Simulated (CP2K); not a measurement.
**UMP2/cc-pVDZ (ngrids 5) run of Si2H6 (SMILES [SiH3][SiH3])**

What is the vertical ionisation energy of Si2H6 at UMP2/cc-pVDZ (ngrids 5)? 

The results are computed with CP2K 2026.2.

2 further runs of the same task are left out: 2 set aside as unsound or not needed. Runs told in other sessions of the task aren't counted.

## (1) The structure to begin with

The species is Si2H6 (8 atoms), meant as a singlet with charge 0. SMILES: `[SiH3][SiH3]`. Geometry: relaxed at PBE0-D4/def2-TZVP.

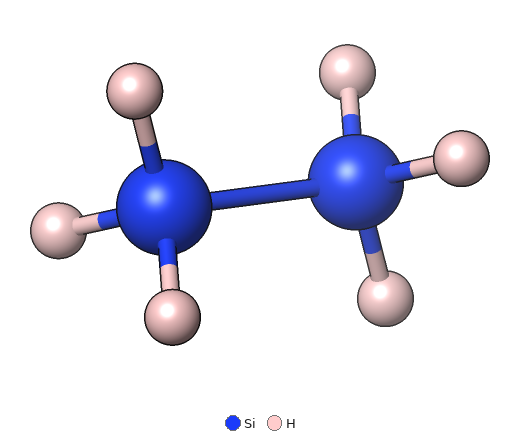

Viewed from a chosen angle; silicon blue, hydrogen pink.

## (2) The energy at UMP2/cc-pVDZ (ngrids 5)

The input, job.inp:

```
&FORCE_EVAL
 METHOD QUICKSTEP
 &DFT
  BASIS_SET_FILE_NAME ./cc_pvdz.basis
  POTENTIAL_FILE_NAME POTENTIAL
  LSD T
  &QS
   METHOD GAPW
   EPS_DEFAULT 1.0E-10
  &END QS
  &MGRID
   CUTOFF 220
   REL_CUTOFF 60
   NGRIDS 5
  &END MGRID
  &POISSON
   PERIODIC NONE
   POISSON_SOLVER MULTIPOLE
  &END POISSON
  &SCF
   SCF_GUESS ATOMIC
   EPS_SCF 1.0E-07
   MAX_SCF 60
   ADDED_MOS 3
   &DIAGONALIZATION
    ALGORITHM STANDARD
   &END DIAGONALIZATION
   &MIXING
    METHOD DIRECT_P_MIXING
    ALPHA 0.4
   &END MIXING
  &END SCF
  &XC
   &XC_FUNCTIONAL NONE
   &END XC_FUNCTIONAL
   &HF
    FRACTION 1
    &SCREENING
     EPS_SCHWARZ 1.0E-09
    &END SCREENING
    &MEMORY
     MAX_MEMORY 1050
    &END MEMORY
   &END HF
   &WF_CORRELATION
    &MP2
     METHOD DIRECT_CANONICAL
    &END MP2
    MEMORY 900
   &END WF_CORRELATION
  &END XC
  &PRINT
   &MOMENTS
    PERIODIC F
    REFERENCE COM
    MAX_MOMENT 1
   &END MOMENTS
   &MO ON
    ENERGIES T
    OCCUPATION_NUMBERS T
    NDIGITS 6
    &EACH
     QS_SCF 0
    &END EACH
    ADD_LAST NUMERIC
   &END MO
   &HIRSHFELD OFF
   &END HIRSHFELD
  &END PRINT
 &END DFT
 &SUBSYS
  &CELL
   ABC 9.4 10.3 10.6
   PERIODIC NONE
  &END CELL
  &COORD
   SCALED T
   Si   0.46270745   0.54838835   0.40593396
   Si   0.53760106   0.45182524   0.59422642
   H    0.58764362   0.59285437   0.33140566
   H    0.38053723   0.45381553   0.32885849
   H    0.37042021   0.66235922   0.43300943
   H    0.62010106   0.54629126   0.67114151
   H    0.62957979   0.33764078   0.56715094
   H    0.41265426   0.40766990   0.66890566
  &END COORD
  &KIND Si
   BASIS_SET cc-pVDZ
   POTENTIAL ALL
  &END KIND
  &KIND H
   BASIS_SET cc-pVDZ
   POTENTIAL ALL
  &END KIND
 &END SUBSYS
&END FORCE_EVAL
&GLOBAL
 PROJECT job
 RUN_TYPE ENERGY
 PRINT_LEVEL MEDIUM
&END GLOBAL
```

Started as:

```bash
$ OMP_NUM_THREADS=1 cp2k.psmp -i job.inp > job.out 2>&1
```

The log of the run:

```text
CP2K| version string:                                       CP2K version 2026.2
[...]
 GLOBAL| Method name                                                        CP2K
[...]
 GLOBAL| Run type                                                         ENERGY
[...]
 DFT| Spin unrestricted (spin-polarized) Kohn-Sham calculation               UKS
 DFT| Multiplicity                                                             1
[...]
 DFT| Charge                                                                   0
[...]
 QS| Method:                                                                GAPW
[...]
 QS| Density cutoff [a.u.]:                                                110.0
[...]
 QS| Relative density cutoff [a.u.]:                                        30.0
[...]
                             - Atoms:                                          8
[...]
                             - Spherical basis functions:                     66
[...]
 Number of electrons:                                                         17
[...]
     1 P_Mix/Diag. 0.40E+00    4.5     0.43960841      -581.3792998450 -5.81E+02
[...]
    14 DIIS/Diag.  0.11E-07    0.4     0.00000002      -581.3393197016 -2.27E-13
  *** SCF run converged in    14 steps ***
[...]
  Overlap energy of the core charge distribution:               0.00000017976552
  Self energy of the core charge distribution:               -259.78365824267144
  Core Hamiltonian energy:                                   -320.97514199505122
  Hartree energy:                                              66.35442834911618
  Exchange-correlation energy:                                  0.00000000000000
  Hartree-Fock Exchange energy:                               -42.86793819098910
[...]
  Ideal and single determinant S**2 :                    0.000000       0.000000
[...]
                     Mulliken Population Analysis
 #  Atom  Element  Kind  Atomic population (alpha,beta) Net charge  Spin moment
       1     Si       1         6.843887     6.843887     0.312226     0.000000
       2     Si       1         6.843882     6.843882     0.312236     0.000000
       3     H        2         0.552108     0.552108    -0.104216     0.000000
       4     H        2         0.552076     0.552076    -0.104152     0.000000
       5     H        2         0.551930     0.551930    -0.103860     0.000000
       6     H        2         0.552077     0.552077    -0.104155     0.000000
       7     H        2         0.551930     0.551930    -0.103859     0.000000
       8     H        2         0.552110     0.552110    -0.104219     0.000000
 # Total charge and spin       17.000000    17.000000     0.000000     0.000000
[...]
  Dipole moment [Debye]
    X= -0.1244870E-03 Y=  0.1346424E-03 Z=  0.1495876E-03  Total=      0.0002366
[...]
 ENERGY| Total FORCE_EVAL ( QS ) energy [hartree]           -581.568057888031603
[...]
```

Run time: 26 s. Hardware: 1 thread of Arm Neoverse V1, shared host; peak memory 0.43 GiB.

## (3) The doublet cation, same level

The input, molecule.inp:

```
&GLOBAL
  PROJECT_NAME molecule
  RUN_TYPE ENERGY
  PRINT_LEVEL MEDIUM
&END GLOBAL

&FORCE_EVAL
  METHOD Quickstep
  &DFT
    BASIS_SET_FILE_NAME ./cc_pvdz.basis
    POTENTIAL_FILE_NAME POTENTIAL
    CHARGE 1
    MULTIPLICITY 2
    UNRESTRICTED_KOHN_SHAM T
    ! Quickstep
    &QS
      METHOD GAPW
      EPS_DEFAULT 1.0E-10
    &END QS
    ! real-space grids
    &MGRID
      CUTOFF 220
      REL_CUTOFF 60
      NGRIDS 5
    &END MGRID
    &POISSON
      PERIODIC NONE
      POISSON_SOLVER MULTIPOLE
    &END POISSON
    &SCF
      SCF_GUESS ATOMIC
      EPS_SCF 1.0E-07
      MAX_SCF 60
      ADDED_MOS 3
      &DIAGONALIZATION
        ALGORITHM STANDARD
      &END DIAGONALIZATION
      &MIXING
        METHOD DIRECT_P_MIXING
        ALPHA 0.4
      &END MIXING
    &END SCF
    &XC
      &XC_FUNCTIONAL NONE
      &END XC_FUNCTIONAL
      &HF
        FRACTION 1
        &SCREENING
          EPS_SCHWARZ 1.0E-09
          SCREEN_ON_INITIAL_P F
        &END SCREENING
        &INTERACTION_POTENTIAL
          POTENTIAL_TYPE COULOMB
        &END INTERACTION_POTENTIAL
        &MEMORY
          MAX_MEMORY 1050
        &END MEMORY
      &END HF
      ! correlation from orbitals
      &WF_CORRELATION
        &MP2
          METHOD DIRECT_CANONICAL
        &END MP2
        MEMORY 900
      &END WF_CORRELATION
    &END XC
    ! extra output
    &PRINT
      &MOMENTS
        PERIODIC F
        REFERENCE COM
        MAX_MOMENT 1
      &END MOMENTS
      &MO ON
        ENERGIES T
        OCCUPATION_NUMBERS T
        NDIGITS 6
        &EACH
          QS_SCF 0
        &END EACH
        ADD_LAST NUMERIC
      &END MO
      &HIRSHFELD OFF
      &END HIRSHFELD
    &END PRINT
  &END DFT
  ! structure
  &SUBSYS
    &CELL
      ABC [angstrom] 9.4 10.3 10.6
      PERIODIC NONE
    &END CELL
    &COORD
      SCALED T
      Si   0.46270745   0.54838835   0.40593396
      Si   0.53760106   0.45182524   0.59422642
      H    0.58764362   0.59285437   0.33140566
      H    0.38053723   0.45381553   0.32885849
      H    0.37042021   0.66235922   0.43300943
      H    0.62010106   0.54629126   0.67114151
      H    0.62957979   0.33764078   0.56715094
      H    0.41265426   0.40766990   0.66890566
    &END COORD
    &KIND Si
      BASIS_SET cc-pVDZ
      POTENTIAL ALL
    &END KIND
    &KIND H
      BASIS_SET cc-pVDZ
      POTENTIAL ALL
    &END KIND
  &END SUBSYS
&END FORCE_EVAL
```

Started as:

```bash
$ OMP_NUM_THREADS=1 cp2k.psmp -i molecule.inp > molecule.out 2>&1
```

The log of the run (excerpt; [...] marks lines left out):

```text
CP2K| version string:                                       CP2K version 2026.2
[...]
 GLOBAL| Method name                                                        CP2K
[...]
 GLOBAL| Run type                                                         ENERGY
[...]
 DFT| Spin unrestricted (spin-polarized) Kohn-Sham calculation               UKS
 DFT| Multiplicity                                                             2
[...]
 DFT| Charge                                                                   1
[...]
 QS| Method:                                                                GAPW
[...]
 QS| Density cutoff [a.u.]:                                                110.0
[...]
 QS| Relative density cutoff [a.u.]:                                        30.0
[...]
                             - Atoms:                                          8
[...]
                             - Spherical basis functions:                     66
[...]
 Number of electrons:                                                         17
[...]
     1 P_Mix/Diag. 0.40E+00    4.3     0.42105806      -570.5537984702 -5.71E+02
[...]
    20 DIIS/Diag.  0.68E-07    0.4     0.00000009      -580.9753976613  2.50E-12
  *** SCF run converged in    20 steps ***
[...]
  Overlap energy of the core charge distribution:               0.00000017976552
  Self energy of the core charge distribution:               -259.78365824267144
  Core Hamiltonian energy:                                   -321.19867584767985
  Hartree energy:                                              66.67533154136513
  Exchange-correlation energy:                                  0.00000000000000
  Hartree-Fock Exchange energy:                               -42.60062998115012
[...]
  Ideal and single determinant S**2 :                    0.750000       0.756506
[...]
                     Mulliken Population Analysis
 #  Atom  Element  Kind  Atomic population (alpha,beta) Net charge  Spin moment
       1     Si       1         6.993758     6.616523     0.389719     0.377235
       2     Si       1         6.993752     6.616515     0.389734     0.377237
[...]
  Dipole moment [Debye]
    X= -0.7220275E-04 Y=  0.1078730E-03 Z=  0.6631409E-04  Total=      0.0001458
[...]
 ENERGY| Total FORCE_EVAL ( QS ) energy [hartree]           -581.181693559674500
[...]
```

Run time: 29 s. Hardware: 1 thread of Arm Neoverse V1, shared host; peak memory 0.42 GiB.

## (4) Outcome

Level: UMP2/cc-pVDZ (ngrids 5).

| quantity | value |
| --- | --- |
| singlet Si2H6: total energy | -581.56806 Eh |
| singlet Si2H6: dipole moment (of the density that the program reports) | 0.00 D |
| singlet Si2H6: HOMO energy (Hartree–Fock orbitals) | -11.01 eV |
| singlet Si2H6: LUMO energy (Hartree–Fock orbitals) | 3.86 eV |
| singlet Si2H6: HOMO–LUMO gap (Hartree–Fock orbitals) | 14.87 eV |
| singlet Si2H6: correlation energy | -228.7 mEh |
| doublet cation: total energy | -581.18169 Eh |
| doublet cation: HOMO energy (Hartree–Fock orbitals) (highest over α and β) | -18.56 eV |
| doublet cation: LUMO energy (Hartree–Fock orbitals) (lowest over α and β) | -8.84 eV |
| doublet cation: correlation energy | -206.3 mEh |
| doublet cation: ⟨S²⟩ of the reference determinant | 0.757 |
| vertical ionisation energy (to the doublet cation) | 10.514 eV |

Removing an electron at fixed nuclei costs 10.51 eV (242 kcal/mol).
